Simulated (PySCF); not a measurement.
## Run report: C₃H₂F₆O, geometry relaxation

The run: geometry relaxation of C₃H₂F₆O, SMILES OC(C(F)(F)F)C(F)(F)F. Method and program: PBE0-D3(BJ)/def2-SVP geometry optimisation from a GFN2-xTB Hessian, gas phase (PySCF 2.14.0).

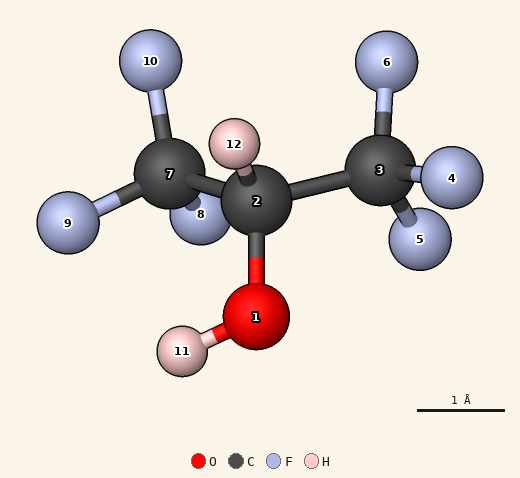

Figure 1. The starting structure (ball-and-stick view, seen at a tilt; atoms are numbered from 1 in the order of the input). Bond lengths as drawn: C–C 1.54 to 1.55 Å, C–F 1.33 to 1.34 Å, C–H 1.10 Å, C–O 1.39 Å and H–O 0.97 Å.

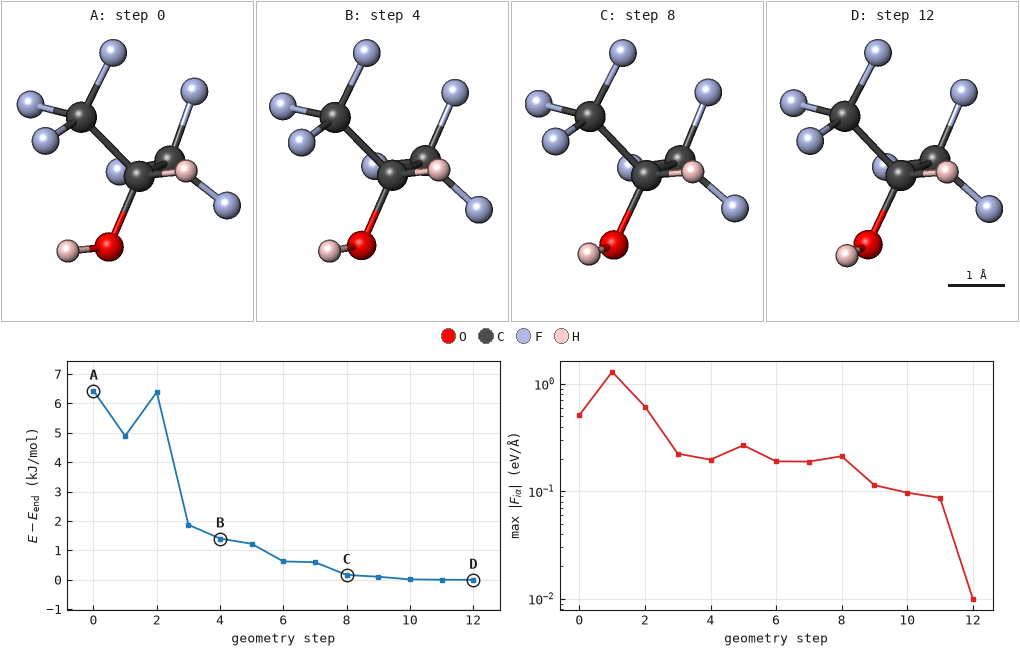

Figure 2. Frames of the relaxation (ball-and-stick view, seen at a tilt) above the curves, on which the letters mark them (steps are counted from 0).

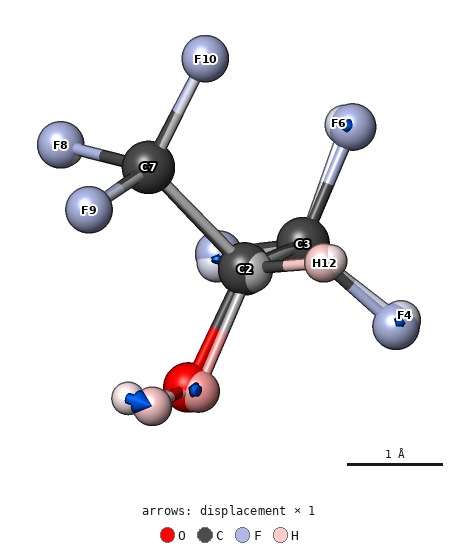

Figure 3. Start (faint) and end (solid) with the displacements as blue arrows, at true length (ball-and-stick view, seen at a tilt). The two geometries are laid on each other by the best rigid fit. After 12 geometry steps the energy has fallen by 6.43 kJ/mol. Largest force component: 0.51 eV/Å at the start, 0.01 eV/Å at the end. The largest move after the best rigid fit is that of H11, 0.32 Å. Largest moves by element: H 0.32 Å, O 0.14 Å, F 0.11 Å, C 0.08 Å. Among the contacts that change: C2–C7 1.546 → 1.532 Å, C2–C3 1.541 → 1.528 Å. Among the angles that change: C2–O1–H11 111.2° → 108.6°, C3–C2–C7 110.9° → 113.3°. (Atoms are counted from 1 in the order of the input.)

The input that produced these results follows, with the program's output.

Input:
```
{"job": {"kind": "geom", "xc": "PBE0", "basis": "def2-SVP", "d3": "d3bj", "grid": 1, "maxiter": 40}, "charge": 0, "multiplicity": 1}
O     -0.124013     0.967572    -1.330344
C     -0.096736     0.489422    -0.029570
C     -0.778974    -0.892533    -0.046688
F     -2.074902    -0.765022    -0.327770
F     -0.249442    -1.714916    -0.941027
F     -0.694847    -1.484511     1.149389
C      1.346061     0.386497     0.515468
F      2.059229    -0.589053    -0.031762
F      1.986473     1.539277     0.255662
F      1.365466     0.220474     1.837590
H      0.639210     1.533930    -1.510746
H     -0.661992     1.123690     0.676626
```

The first line tells a small driver script what to run in PySCF; the rest is the geometry in Å.

Run as:
```bash
OMP_NUM_THREADS=1 python <driver script> task.json out
```

Log:
```
step      E/eV     max force
  0    -21454.92033   0.7332
  1    -21454.93627   1.7080
  2    -21454.92081   0.7255
  3    -21454.96756   0.2553
  4    -21454.97241   0.2187
  5    -21454.97425   0.3690
  6    -21454.98048   0.2643
  7    -21454.98074   0.2290
  8    -21454.98524   0.2774
  9    -21454.98587   0.1199
 10    -21454.98680   0.1174
 11    -21454.98692   0.1041
 12    -21454.98696   0.0119
```

Trajectory as extended XYZ (Å, eV, eV/Å), 13 frames, from step=0 to step=12:
```
12
Properties=species:S:1:pos:R:3:forces:R:3 step=0 energy=-21454.92033
O    -0.1240    0.9676   -1.3303    0.1160  -0.0300  -0.0510
C    -0.0967    0.4894   -0.0296    0.4790  -0.5110  -0.2170
C    -0.7790   -0.8925   -0.0467   -0.3390  -0.2380   0.1620
F    -2.0749   -0.7650   -0.3278    0.1110   0.2110  -0.0650
F    -0.2494   -1.7149   -0.9410    0.0910   0.2170  -0.0280
F    -0.6948   -1.4845    1.1494    0.1340   0.2150   0.0020
C     1.3461    0.3865    0.5155    0.0690   0.1540   0.4140
F     2.0592   -0.5891   -0.0318   -0.1940   0.0220  -0.1050
F     1.9865    1.5393    0.2557   -0.1370  -0.0030  -0.1840
F     1.3655    0.2205    1.8376   -0.1870  -0.0130  -0.2520
H     0.6392    1.5339   -1.5107   -0.1620  -0.0400   0.2460
H    -0.6620    1.1237    0.6766    0.0190   0.0160   0.0770
12
Properties=species:S:1:pos:R:3:forces:R:3 step=1 energy=-21454.93627
O    -0.0628    0.8858   -1.3712    1.1150   1.2930  -0.0450
C    -0.0758    0.4610   -0.0530    0.2820  -0.3400  -0.0630
C    -0.7835   -0.9019   -0.0465   -0.1800  -0.0490   0.1320
F    -2.0830   -0.7383   -0.2913    0.1090   0.0670  -0.0330
F    -0.2917   -1.7259   -0.9585    0.0310   0.0980   0.0230
F    -0.6697   -1.4872    1.1485    0.0420   0.0960  -0.0200
C     1.3534    0.3763    0.5221   -0.1030   0.0940   0.1340
F     2.0751   -0.6053    0.0010   -0.0980   0.0180  -0.0440
F     1.9804    1.5331    0.2419   -0.0410  -0.0260  -0.0820
F     1.3453    0.2392    1.8449   -0.0760  -0.0110  -0.1540
H     0.5729    1.6539   -1.4500   -1.1010  -1.2170   0.1700
H    -0.6449    1.1241    0.6289    0.0200  -0.0240  -0.0170
12
Properties=species:S:1:pos:R:3:forces:R:3 step=2 energy=-21454.92081
O    -0.0503    0.8896   -1.3551    0.0960   0.0130   0.0220
C    -0.0683    0.4358   -0.0486   -0.3760   0.4500   0.1850
C    -0.7927   -0.9084   -0.0484    0.4230   0.3680  -0.2330
F    -2.0950   -0.6950   -0.2350    0.1730  -0.3290   0.1080
F    -0.3360   -1.6778   -1.0307   -0.2530  -0.1340   0.3350
F    -0.6049   -1.5209    1.1219   -0.2770  -0.1570  -0.1910
C     1.3387    0.3991    0.5377   -0.3070  -0.2320  -0.6150
F     2.0609   -0.5793    0.0062    0.2220  -0.0070   0.1710
F     1.9292    1.5651    0.2114    0.1770  -0.0520   0.2320
F     1.3197    0.2767    1.8489    0.1950   0.0420   0.1940
H     0.6623    1.5352   -1.4296   -0.1230   0.1060  -0.0750
H    -0.6480    1.0947    0.6380    0.0480  -0.0690  -0.1330
12
Properties=species:S:1:pos:R:3:forces:R:3 step=3 energy=-21454.96756
O    -0.0903    0.9288   -1.3463    0.2240   0.0580  -0.0830
C    -0.0740    0.4579   -0.0464    0.0490  -0.0490   0.0170
C    -0.7821   -0.8993   -0.0445   -0.0500   0.0000   0.0860
F    -2.0646   -0.7390   -0.3484   -0.0800   0.0720  -0.0510
F    -0.2526   -1.7409   -0.9159    0.0670  -0.0220  -0.1000
F    -0.7163   -1.4560    1.1660    0.0300   0.0470   0.0600
C     1.3523    0.3763    0.5086    0.0250   0.0330   0.0640
F     2.0727   -0.5977   -0.0290   -0.0380  -0.0170  -0.0300
F     1.9736    1.5361    0.2297   -0.0180   0.0030  -0.0460
F     1.3517    0.2257    1.8266   -0.0110  -0.0140  -0.0190
H     0.5805    1.6207   -1.4431   -0.2120  -0.1040   0.0970
H    -0.6352    1.1022    0.6596    0.0140  -0.0060   0.0040
12
Properties=species:S:1:pos:R:3:forces:R:3 step=4 energy=-21454.97241
O    -0.0846    0.9125   -1.3433    0.1970   0.0780  -0.0540
C    -0.0673    0.4472   -0.0414   -0.0670   0.0370   0.0270
C    -0.7885   -0.8997   -0.0354   -0.0250  -0.0260   0.0280
F    -2.0541   -0.7264   -0.4122    0.1380  -0.0680   0.0580
F    -0.2200   -1.7685   -0.8618   -0.1080   0.0430   0.0870
F    -0.7852   -1.4191    1.1969   -0.0170   0.0650  -0.1960
C     1.3610    0.3733    0.4992    0.0330  -0.0320  -0.0820
F     2.0877   -0.5727   -0.0801   -0.0060   0.0090   0.0400
F     1.9560    1.5527    0.2393    0.0050  -0.0330   0.0270
F     1.3786    0.1845    1.8099    0.0320   0.0010   0.0430
H     0.5540    1.6356   -1.4207   -0.1830  -0.0790   0.0360
H    -0.6220    1.0954    0.6667    0.0010   0.0050  -0.0130
12
Properties=species:S:1:pos:R:3:forces:R:3 step=5 energy=-21454.97425
O    -0.0604    0.9003   -1.3496    0.2530   0.2680  -0.0190
C    -0.0628    0.4405   -0.0459   -0.1400   0.1460  -0.0230
C    -0.7829   -0.9027   -0.0483    0.1730   0.1280  -0.1770
F    -2.0589   -0.7253   -0.3654   -0.1320  -0.0130   0.0400
F    -0.2516   -1.7387   -0.9269   -0.0110  -0.1110   0.0060
F    -0.7169   -1.4509    1.1598   -0.0770  -0.1590   0.1920
C     1.3572    0.3708    0.5115   -0.0040  -0.0530  -0.0770
F     2.0597   -0.6315    0.0045    0.0810   0.0200   0.0280
F     1.9785    1.5176    0.1773    0.0560  -0.0530   0.1000
F     1.3590    0.2704    1.8336    0.0520   0.0030  -0.0050
H     0.5222    1.6753   -1.3869   -0.2410  -0.2050  -0.0510
H    -0.6275    1.0891    0.6533   -0.0110   0.0270  -0.0140
12
Properties=species:S:1:pos:R:3:forces:R:3 step=6 energy=-21454.98048
O    -0.0431    0.8762   -1.3717    0.1900   0.1710   0.0670
C    -0.0589    0.4427   -0.0574   -0.0400   0.0200  -0.0150
C    -0.7869   -0.8988   -0.0379    0.0690   0.0470  -0.0630
F    -2.0656   -0.7181   -0.3459   -0.0970   0.0150  -0.0150
F    -0.2692   -1.7552   -0.9050    0.0150  -0.0330   0.0050
F    -0.7238   -1.4350    1.1781   -0.0360  -0.0800   0.1160
C     1.3595    0.3720    0.5117   -0.0410  -0.0120  -0.0500
F     2.0914   -0.5791   -0.0475    0.0430  -0.0540  -0.0090
F     1.9589    1.5484    0.2579    0.0350   0.0180  -0.0170
F     1.3549    0.1930    1.8244    0.0130   0.0010   0.0590
H     0.5228    1.6599   -1.4150   -0.1550  -0.0920  -0.0580
H    -0.6243    1.1090    0.6250    0.0040  -0.0010  -0.0220
12
Properties=species:S:1:pos:R:3:forces:R:3 step=7 energy=-21454.98074
O    -0.0641    0.9030   -1.3564    0.1010  -0.0050  -0.0970
C    -0.0577    0.4461   -0.0519    0.0950  -0.0420   0.0170
C    -0.7827   -0.9008   -0.0432   -0.1570  -0.1150   0.1140
F    -2.0544   -0.7258   -0.4002    0.1540  -0.0090   0.0040
F    -0.2333   -1.7776   -0.8731   -0.0510   0.1260   0.0610
F    -0.7722   -1.4237    1.1888    0.0480   0.1200  -0.1890
C     1.3712    0.3637    0.5048   -0.0280   0.0500   0.0900
F     2.0936   -0.6063   -0.0338   -0.0390  -0.0300  -0.0510
F     1.9862    1.5267    0.2325   -0.0120   0.0200  -0.0480
F     1.3720    0.2083    1.8239   -0.0420  -0.0230  -0.0280
H     0.4746    1.7024   -1.4207   -0.0830  -0.0860   0.1050
H    -0.6179    1.0988    0.6461    0.0140  -0.0030   0.0220
12
Properties=species:S:1:pos:R:3:forces:R:3 step=8 energy=-21454.98524
O    -0.0433    0.8818   -1.3675    0.1780   0.2120  -0.0180
C    -0.0545    0.4429   -0.0561    0.0120  -0.0270   0.0070
C    -0.7843   -0.8995   -0.0399   -0.0230  -0.0150   0.0260
F    -2.0575   -0.7212   -0.3797    0.0190   0.0070  -0.0010
F    -0.2470   -1.7683   -0.8832   -0.0110   0.0110   0.0050
F    -0.7533   -1.4260    1.1856   -0.0020   0.0270  -0.0260
C     1.3677    0.3647    0.5088   -0.0070   0.0040   0.0040
F     2.0925   -0.6003   -0.0373   -0.0110  -0.0160  -0.0070
F     1.9782    1.5320    0.2419    0.0070   0.0030  -0.0080
F     1.3637    0.2009    1.8256   -0.0050  -0.0060   0.0030
H     0.4709    1.7020   -1.4116   -0.1630  -0.2050   0.0160
H    -0.6176    1.1058    0.6303    0.0060   0.0030  -0.0010
12
Properties=species:S:1:pos:R:3:forces:R:3 step=9 energy=-21454.98587
O    -0.0397    0.8808   -1.3679   -0.0240  -0.0940   0.0230
C    -0.0541    0.4431   -0.0557   -0.0060  -0.0040  -0.0160
C    -0.7837   -0.8987   -0.0399    0.0160   0.0240  -0.0310
F    -2.0569   -0.7212   -0.3770   -0.0280   0.0170   0.0030
F    -0.2481   -1.7637   -0.8874    0.0050  -0.0240  -0.0070
F    -0.7475   -1.4260    1.1830   -0.0170  -0.0190   0.0450
C     1.3666    0.3653    0.5100    0.0080  -0.0150  -0.0090
F     2.0886   -0.6026   -0.0357   -0.0010   0.0020   0.0100
F     1.9784    1.5313    0.2405    0.0080  -0.0130   0.0050
F     1.3619    0.2029    1.8270    0.0050   0.0020  -0.0050
H     0.4677    1.6969   -1.4093    0.0340   0.1140  -0.0150
H    -0.6177    1.1068    0.6293    0.0000   0.0090  -0.0030
12
Properties=species:S:1:pos:R:3:forces:R:3 step=10 energy=-21454.98680
O    -0.0314    0.8749   -1.3712    0.0650   0.0970   0.0120
C    -0.0491    0.4400   -0.0583   -0.0170   0.0110  -0.0050
C    -0.7832   -0.8990   -0.0395    0.0200   0.0150  -0.0220
F    -2.0531   -0.7181   -0.3878   -0.0140   0.0050   0.0030
F    -0.2444   -1.7733   -0.8764   -0.0100  -0.0040   0.0100
F    -0.7587   -1.4164    1.1883   -0.0160  -0.0210   0.0160
C     1.3707    0.3620    0.5092    0.0040  -0.0110  -0.0070
F     2.0929   -0.6053   -0.0370    0.0080   0.0020   0.0110
F     1.9823    1.5287    0.2431    0.0070  -0.0210   0.0080
F     1.3638    0.1972    1.8263    0.0090   0.0000  -0.0030
H     0.4385    1.7180   -1.4043   -0.0590  -0.0770  -0.0150
H    -0.6127    1.1061    0.6245    0.0030   0.0020  -0.0080
12
Properties=species:S:1:pos:R:3:forces:R:3 step=11 energy=-21454.98692
O    -0.0300    0.8743   -1.3717    0.0570   0.0870  -0.0040
C    -0.0467    0.4395   -0.0589   -0.0070   0.0040   0.0030
C    -0.7826   -0.8990   -0.0401   -0.0010   0.0050  -0.0020
F    -2.0515   -0.7164   -0.3924    0.0000   0.0040   0.0010
F    -0.2427   -1.7758   -0.8733   -0.0070   0.0000  -0.0010
F    -0.7636   -1.4157    1.1886   -0.0050   0.0000   0.0030
C     1.3733    0.3604    0.5096    0.0040  -0.0040  -0.0050
F     2.0956   -0.6087   -0.0329   -0.0030  -0.0040   0.0020
F     1.9869    1.5253    0.2426    0.0040  -0.0080   0.0040
F     1.3647    0.1982    1.8272    0.0010  -0.0040   0.0000
H     0.4222    1.7267   -1.4054   -0.0470  -0.0810   0.0000
H    -0.6102    1.1060    0.6235    0.0040   0.0010  -0.0010
12
Properties=species:S:1:pos:R:3:forces:R:3 step=12 energy=-21454.98696
O    -0.0282    0.8744   -1.3725    0.0100   0.0040  -0.0050
C    -0.0459    0.4398   -0.0597    0.0060  -0.0010   0.0030
C    -0.7819   -0.8986   -0.0403   -0.0040  -0.0010   0.0070
F    -2.0506   -0.7163   -0.3930   -0.0030   0.0070  -0.0020
F    -0.2421   -1.7768   -0.8721   -0.0050   0.0050  -0.0010
F    -0.7638   -1.4143    1.1893   -0.0020   0.0060  -0.0070
C     1.3741    0.3596    0.5098   -0.0020  -0.0010   0.0040
F     2.0960   -0.6101   -0.0320   -0.0030  -0.0060  -0.0020
F     1.9889    1.5237    0.2442    0.0040  -0.0030  -0.0010
F     1.3639    0.1968    1.8275    0.0000  -0.0040  -0.0020
H     0.4145    1.7300   -1.4065   -0.0040  -0.0090   0.0040
H    -0.6094    1.1067    0.6220    0.0030   0.0020   0.0020
```

Summary:

| quantity | value |
| --- | --- |
| outcome | converged |
| total energy | −788.456235 hartree |
| hardware | 1 CPU thread, shared host |
| wall time | 95 s |
| peak memory | 0.58 GiB |

Hardware: one thread of Intel Xeon 6975P-C. The machine was shared with other jobs.
